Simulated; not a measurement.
# Single-point calculation of CH₃AlO

System: CH₃AlO, SMILES [CH3][Al]=[O].
Method: B3LYP/def2-TZVPP, RKS.

The geometry was optimised with B3LYP/def2-SVP.

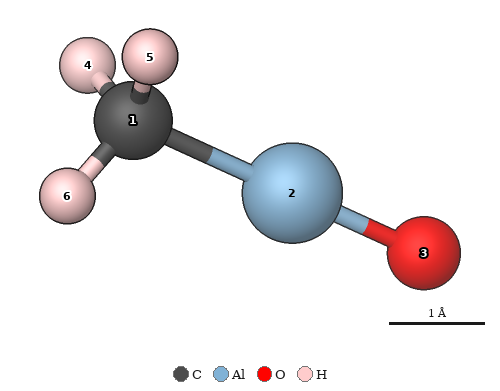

Fig. 1: The structure (ball-and-stick view, seen at a tilt; atoms are numbered from 1 in the order of the input). Sticks mark near contacts. Bond lengths as drawn: Al–C 1.94 Å, Al–O 1.61 Å and C–H 1.10 Å.

Summary

- outcome: converged
- total energy: −357.646204 hartree
- basis functions: 146
- SCF solution under orbital rotations: stable
- hardware: 1 thread of Arm Neoverse V1, 112 GiB of memory available, shared host
- wall time: 3.3 s
- peak memory: 0.21 GiB

Input
```yaml
crystal:
  periodic: [false, false, false]
  atoms:
    - {symbol: C, position_ang: [-0.414380, 0.500419, -0.316785]}
    - {symbol: Al, position_ang: [0.700048, -0.845401, 0.535118]}
    - {symbol: O, position_ang: [1.621102, -1.957683, 1.239235]}
    - {symbol: H, position_ang: [0.067481, 1.489576, -0.264845]}
    - {symbol: H, position_ang: [-1.393616, 0.563582, 0.183638]}
    - {symbol: H, position_ang: [-0.580535, 0.249408, -1.376361]}
basis:
  gaussian: {orbitals: def2-TZVPP}
total_charge: 0
hamiltonian: {xc: {name: B3LYP}}
```

Launch command:
```bash
dft run run.yaml --threads 1 --pin off --max-ram 3480MiB --events-out events.jsonl --progress --plain --runs-dir runs
```

Log
```
Functional definition: B3LYP
  name "B3LYP"
  parameter a0 = 0.2
  parameter ax = 0.72
  parameter ac = 0.81
  exchange = (1 - a0 - ax)*slater_x + ax*b88_x + a0*exact_x
  correlation = (1 - ac)*vwn_rpa_c + ac*lyp_c
801 factors; their error is unknown
mean field evaluation 1: about -9714.9668 eV, gradient 9.3e1 eV
mean field evaluation 2: about -9560.9136 eV, gradient 1.9e2 eV
mean field evaluation 4: about -9729.7655 eV, gradient 2.9e1 eV
mean field evaluation 8: about -9732.0456 eV, gradient 5.0e-1 eV
mean field evaluation 16: about -9732.0488 eV, gradient 2.3e-4 eV
mean field -9732.04877411 eV, -357.6461958290 hartree, gradient 4.6e-5 eV, S^2 0.000000; 0 other end points of the search recorded, 0 dependent functions left out
reference -9732.04900381 eV, -357.6462042704 hartree; 15, 15 occupied and 131, 131 virtual orbitals, 801 factors
Total energy: -9732.04900381 eV, -357.6462042704 hartree
```
